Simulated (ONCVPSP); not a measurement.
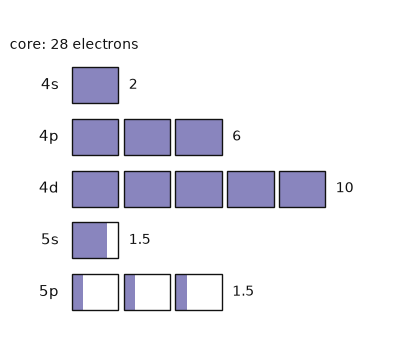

The valence shells of the reference configuration: a box for each of the 2l + 1 orbitals, shaded by the share of the shell that is filled, with the electron count at the right.

# Pseudopotential generation, with input and output: In

- system: indium (In, Z = 49), core [Ar] 3d10, reference valence 4s2 4p6 4d10 5s1.5 5p1.5, valence charge 21.
- method: ONCV potential, PBE, fully relativistic, made with ONCVPSP 4.0.1

**Input**
```
# ATOM AND REFERENCE CONFIGURATION
# atsym  z   nc   nv     iexc    psfile
  In 49.00    6    5        4      upf
#
#   n    l    f
    1    0    2.00
    2    0    2.00
    2    1    6.00
    3    0    2.00
    3    1    6.00
    3    2   10.00
    4    0    2.00
    4    1    6.00
    4    2   10.00
    5    0    1.50
    5    1    1.50
#
# PSEUDOPOTENTIAL AND OPTIMIZATION
# lmax
    2
#
#   l,   rc,      ep,       ncon, nbas, qcut
    0    1.25    0.00    4    8    8.10
    1    1.50    0.00    3    6    9.80
    2    1.35    0.00    4    8   13.20
#
# LOCAL POTENTIAL
# lloc, lpopt,  rc(5),   dvloc0
    2    5    1.35    0.00
#
# VANDERBILT-KLEINMAN-BYLANDER PROJECTORs
# l, nproj, debl
    0    2    3.70
    1    3    2.30
    2    0    2.20
#
# MODEL CORE CHARGE
# icmod, fcfact, rcfact
    3    3.00    1.35
#
# LOG DERIVATIVE ANALYSIS
# epsh1, epsh2, depsh
   -6.00    5.00    0.04
#
# OUTPUT GRID
# rlmax, drl
    6.00    0.01
#
# TEST CONFIGURATIONS
# ncnf
    4
# nvcnf
#   n    l    f
    5
    4    0    2.00
    4    1    6.00
    4    2   10.00
    5    0    2.00
    5    1    1.00
#
    5
    4    0    2.00
    4    1    6.00
    4    2   10.00
    5    0    2.00
    5    1    0.00
#
    5
    4    0    2.00
    4    1    6.00
    4    2   10.00
    5    0    1.00
    5    1    0.00
#
    5
    4    0    2.00
    4    1    6.00
    4    2    9.00
    5    0    0.00
    5    1    0.00
#
```

Run as:
```bash
oncvpspr.x < In.dat > In.out
```

**Output (extracts)**
```
ONCVPSP  (Optimized Norm-Conservinng Vanderbilt PSeudopotential)
relativistic version 4.0.1

ONCVPSP  (Optimized Norm-Conservinng Vanderbilt PSeudopotential)
relativistic version 4.0.1 03/01/2019

While it is not required under the terms of the GNU GPL, it is
suggested that you cite D. R. Hamann, Phys. Rev. B 88, 085117 (2013)
in any publication utilizing these pseudopotentials.

test_data: rc < rc(lloc) for l = 0.  Not allowed.
ERROR: test_data found   1 ERROR; stopping
```

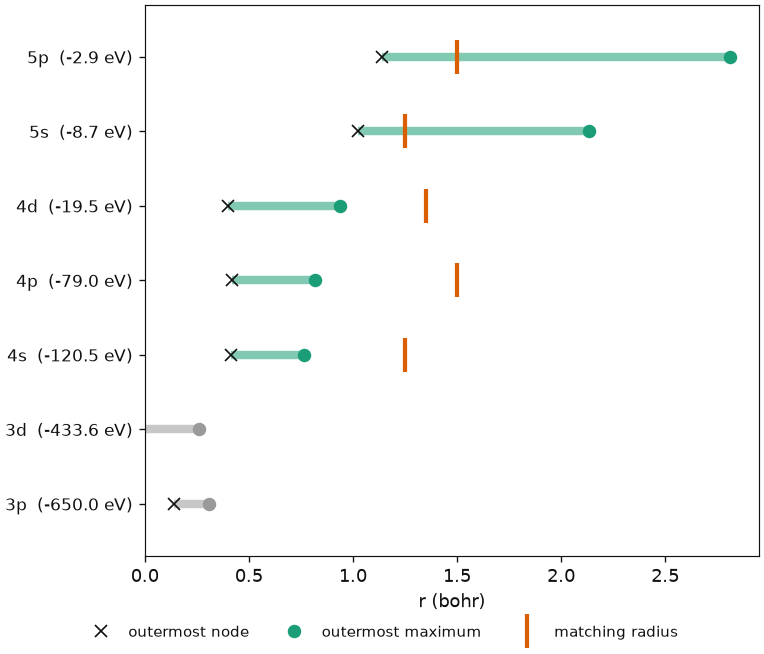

Outer shells of the all-electron reference atom: each bar runs from the outermost node (or the nucleus) to the outermost maximum of u(r); the tick is the radius chosen for the pseudo-wave. Shells without a tick have no pseudo-wave of their own. Levels, nodes and maxima are from ld1.x, scalar-relativistic.

- Radii against the shells: 4s: 1.25 bohr, outside the maximum; 4p: 1.50 bohr, outside the maximum; 4d: 1.35 bohr, outside the maximum; 5s: 1.25 bohr, between node and maximum; 5p: 1.50 bohr, between node and maximum.

**What the run reported**

```tsv
quantity	value
outcome	refused by the program
hardware	1 CPU thread, shared host
```

**What went wrong**

The generator stopped with the message “test_data: rc < rc(lloc) for l = 0. Not allowed.”. In words: the input breaks a rule of the program: no channel may have a smaller radius than the local channel.

The ONCVPSP run behind this lasted 0.01 s of wall time on one thread (processor not recorded).
